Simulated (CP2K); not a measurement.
**HCl (hydrogen chloride) at HF/STO-3G**

What is the vertical ionisation energy of HCl (hydrogen chloride) at HF/STO-3G? 

Program for the calculation: CP2K 2026.2.

3 further runs of the same task are left out: 2 that didn't finish, 1 set aside as unsound or not needed.

**1. The system as given**

HCl: 2 atoms, total charge 0, spin state singlet. SMILES: `Cl`. The coordinates come from a PBE0-D4/def2-TZVP relaxation.

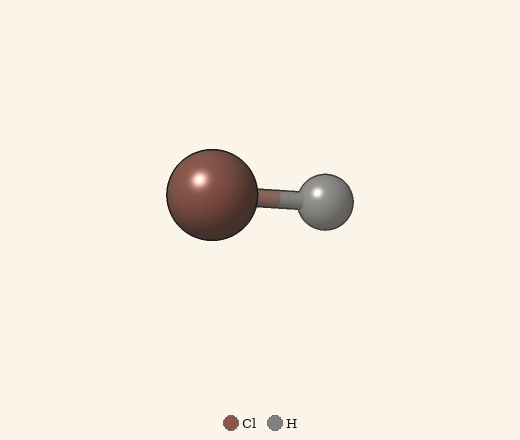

The structure, seen from a chosen angle (chlorine brown, hydrogen grey).

**2. The energy at HF/STO-3G**

calc.inp

```
&GLOBAL
   PROJECT calc
   RUN_TYPE ENERGY
   PRINT_LEVEL MEDIUM
&END GLOBAL

&FORCE_EVAL
   METHOD Quickstep
   &DFT
      BASIS_SET_FILE_NAME ./sto_3g.basis
      POTENTIAL_FILE_NAME POTENTIAL
      &QS
         METHOD GAPW
         EPS_DEFAULT 1.0E-10
      &END QS
      &MGRID
         CUTOFF 280
         REL_CUTOFF 50
         NGRIDS 4
      &END MGRID
      &POISSON
         PERIODIC NONE
         POISSON_SOLVER WAVELET
      &END POISSON
      &SCF
         SCF_GUESS ATOMIC
         EPS_SCF 1.0E-07
         MAX_SCF 100
         ADDED_MOS 5
         &DIAGONALIZATION
            ALGORITHM STANDARD
         &END DIAGONALIZATION
         &MIXING
            METHOD DIRECT_P_MIXING
            ALPHA 0.4
         &END MIXING
      &END SCF
      &XC
         &XC_FUNCTIONAL NONE
         &END XC_FUNCTIONAL
         &HF
            FRACTION 1
            &SCREENING
               EPS_SCHWARZ 1.0E-10
            &END SCREENING
            &MEMORY
               MAX_MEMORY 1050
            &END MEMORY
         &END HF
      &END XC
      &PRINT
         &MOMENTS
            PERIODIC F
            REFERENCE COM
            MAX_MOMENT 1
         &END MOMENTS
         &MO ON
            ENERGIES T
            OCCUPATION_NUMBERS T
            NDIGITS 6
            &EACH
               QS_SCF 0
            &END EACH
            ADD_LAST NUMERIC
         &END MO
         &LOWDIN ON
         &END LOWDIN
         &HIRSHFELD OFF
         &END HIRSHFELD
      &END PRINT
   &END DFT
   &SUBSYS
      &CELL
         ABC 11.1 11.1 11.1
         PERIODIC NONE
      &END CELL
      &COORD
         Cl     0.546000    -0.178500     0.280800
         H     -0.546000     0.178500    -0.280800
      &END COORD
      &TOPOLOGY
         &CENTER_COORDINATES
         &END CENTER_COORDINATES
      &END TOPOLOGY
      &KIND Cl
         BASIS_SET STO-3G
         POTENTIAL ALL
         LEBEDEV_GRID 194
         RADIAL_GRID 100
      &END KIND
      &KIND H
         BASIS_SET STO-3G
         POTENTIAL ALL
         LEBEDEV_GRID 194
         RADIAL_GRID 100
      &END KIND
   &END SUBSYS
&END FORCE_EVAL
```

Run with:

```sh
$ OMP_NUM_THREADS=1 cp2k.psmp -i calc.inp -o calc.out
```

The log of the run:

```text
CP2K| version string:                                       CP2K version 2026.2
[...]
 GLOBAL| Method name                                                        CP2K
[...]
 GLOBAL| Run type                                                         ENERGY
[...]
 *** WARNING in qs_environment.F:2210 :: More added MOs requested than     ***
 *** available. The full set of unoccupied MOs will be used. Use           ***
 *** 'ADDED_MOS -1' to always use all available MOs and to get rid of this ***
[...]
 DFT| Spin restricted Kohn-Sham (RKS) calculation                            RKS
 DFT| Multiplicity                                                             1
[...]
 DFT| Charge                                                                   0
[...]
 QS| Method:                                                                GAPW
[...]
 QS| Density cutoff [a.u.]:                                                140.0
[...]
 QS| Relative density cutoff [a.u.]:                                        25.0
[...]
                             - Atoms:                                          2
[...]
                             - Spherical basis functions:                     10
[...]
 Number of electrons:                                                         18
[...]
     1 P_Mix/Diag. 0.40E+00    1.1     0.67129919      -454.9837444542 -4.55E+02
[...]
    12 DIIS/Diag.  0.14E-07    0.6     3.4258E-09      -455.1353563452 -5.56E-11
  *** SCF run converged in    12 steps ***
[...]
  Overlap energy of the core charge distribution:               0.00000082633930
  Self energy of the core charge distribution:               -200.25290035557865
  Core Hamiltonian energy:                                   -259.27696359013771
  Hartree energy:                                              50.30304483083776
  Exchange-correlation energy:                                  0.00000000000000
  Hartree-Fock Exchange energy:                               -27.92208330578606
[...]
                     Mulliken Population Analysis
 #  Atom  Element  Kind  Atomic population                           Net charge
       1     Cl       1         17.171279                             -0.171279
       2     H        2          0.828721                              0.171279
 # Total charge                             18.000000                 -0.000000
[...]
  Dipole moment [Debye]
    X= -0.1480478E+01 Y=  0.4840023E+00 Z= -0.7613886E+00  Total=      1.7337201
 ENERGY| Total FORCE_EVAL ( QS ) energy [hartree]           -455.135356345217474
[...]
```

Wall time 9 s (1 thread of Arm Neoverse V1, shared host); peak memory 0.71 GiB.

**3. The doublet cation**

job.inp

```
&GLOBAL
    PROJECT job
    RUN_TYPE ENERGY
    PRINT_LEVEL MEDIUM
&END GLOBAL

&FORCE_EVAL
    METHOD QUICKSTEP
    &DFT
        BASIS_SET_FILE_NAME ./sto_3g.basis
        POTENTIAL_FILE_NAME POTENTIAL
        CHARGE 1
        MULTIPLICITY 2
        LSD T
        &QS
            METHOD GAPW
            EPS_DEFAULT 1.0E-10
        &END QS
        &MGRID
            CUTOFF 280
            REL_CUTOFF 50
            NGRIDS 4
        &END MGRID
        &POISSON
            PERIODIC NONE
            POISSON_SOLVER WAVELET
        &END POISSON
        &SCF
            SCF_GUESS ATOMIC
            EPS_SCF 1.0E-06
            MAX_SCF 40
            &OT
                MINIMIZER CG
                PRECONDITIONER FULL_ALL
            &END OT
            &OUTER_SCF
                EPS_SCF 1.0E-06
                MAX_SCF 8
            &END OUTER_SCF
        &END SCF
        &XC
            &XC_FUNCTIONAL NONE
            &END XC_FUNCTIONAL
            &HF
                FRACTION 1
                &SCREENING
                    EPS_SCHWARZ 1.0E-10
                &END SCREENING
                &MEMORY
                    MAX_MEMORY 1050
                &END MEMORY
            &END HF
        &END XC
        &PRINT
            &MOMENTS
                PERIODIC F
                REFERENCE COM
                MAX_MOMENT 1
            &END MOMENTS
            &MO_CUBES
                NLUMO 3
                NHOMO -1
                WRITE_CUBE F
            &END MO_CUBES
            &LOWDIN ON
            &END LOWDIN
            &HIRSHFELD OFF
            &END HIRSHFELD
        &END PRINT
    &END DFT
    &SUBSYS
        &CELL
            ABC 11.1 11.1 11.1
            PERIODIC NONE
        &END CELL
        &COORD
            Cl     0.546000    -0.178500     0.280800
            H     -0.546000     0.178500    -0.280800
        &END COORD
        &TOPOLOGY
            &CENTER_COORDINATES
            &END CENTER_COORDINATES
        &END TOPOLOGY
        &KIND Cl
            BASIS_SET STO-3G
            POTENTIAL ALL
            LEBEDEV_GRID 194
            RADIAL_GRID 100
        &END KIND
        &KIND H
            BASIS_SET STO-3G
            POTENTIAL ALL
            LEBEDEV_GRID 194
            RADIAL_GRID 100
        &END KIND
    &END SUBSYS
&END FORCE_EVAL
```

Run with:

```sh
$ OMP_NUM_THREADS=1 cp2k.psmp -i job.inp -o job.out
```

The log of the run:

```text
CP2K| version string:                                       CP2K version 2026.2
[...]
 GLOBAL| Method name                                                        CP2K
[...]
 GLOBAL| Run type                                                         ENERGY
[...]
 DFT| Spin unrestricted (spin-polarized) Kohn-Sham calculation               UKS
 DFT| Multiplicity                                                             2
[...]
 DFT| Charge                                                                   1
[...]
 QS| Method:                                                                GAPW
[...]
 QS| Density cutoff [a.u.]:                                                140.0
[...]
 QS| Relative density cutoff [a.u.]:                                        25.0
[...]
                             - Atoms:                                          2
[...]
                             - Spherical basis functions:                     10
[...]
 Number of electrons:                                                          9
[...]
     1 OT CG       0.15E+00    1.2     0.66624981      -441.1663107400 -4.41E+02
[...]
     6 OT CG       0.59E-01    0.8     0.00000096      -454.7271871460  1.21E-11
  *** SCF run converged in     6 steps ***
[...]
  Overlap energy of the core charge distribution:               0.00000082633930
  Self energy of the core charge distribution:               -200.25290035557865
  Core Hamiltonian energy:                                   -260.21454862182122
  Hartree energy:                                              51.54091181381934
  Exchange-correlation energy:                                  0.00000000000000
  Hartree-Fock Exchange energy:                               -27.42082195321200
[...]
                     Mulliken Population Analysis
 #  Atom  Element  Kind  Atomic population (alpha,beta) Net charge  Spin moment
       1     Cl       1         8.713609     7.659086     0.627305     1.054523
       2     H        2         0.286391     0.340914     0.372695    -0.054523
 # Total charge and spin        9.000000     8.000000     1.000000     1.000000
[...]
  Dipole moment [Debye]
    X= -0.2226944E+01 Y=  0.7280616E+00 Z= -0.1145309E+01  Total=      2.6078895
[...]
 HOMO - LUMO gap [eV] :   12.902563
 ENERGY| Total FORCE_EVAL ( QS ) energy [hartree]           -454.727187146017741
[...]
```

It took 67 s on 1 thread of Arm Neoverse V1, shared host; peak memory 0.74 GiB.

**4. What came out**

At HF/STO-3G:

| quantity | value |
| --- | --- |
| singlet HCl: total energy | -455.13536 Eh |
| singlet HCl: dipole moment | 1.73 D |
| singlet HCl: HOMO energy | -11.51 eV |
| singlet HCl: LUMO energy | 10.91 eV |
| singlet HCl: HOMO–LUMO gap | 22.42 eV |
| doublet cation: total energy | -454.72719 Eh |
| doublet cation: HOMO energy (highest over α and β) | -23.62 eV |
| doublet cation: LUMO energy (lowest over α and β) | -10.72 eV |
| doublet cation: ⟨S²⟩ | 0.752 |
| vertical ionisation energy (to the doublet cation) | 11.107 eV |

The vertical ionisation energy comes to 11.11 eV (1072 kJ/mol). The negative HOMO energy of the first species, 11.51 eV, lies 0.40 eV above that difference. In a minimal basis such a difference can be off by several eV, whatever the method.
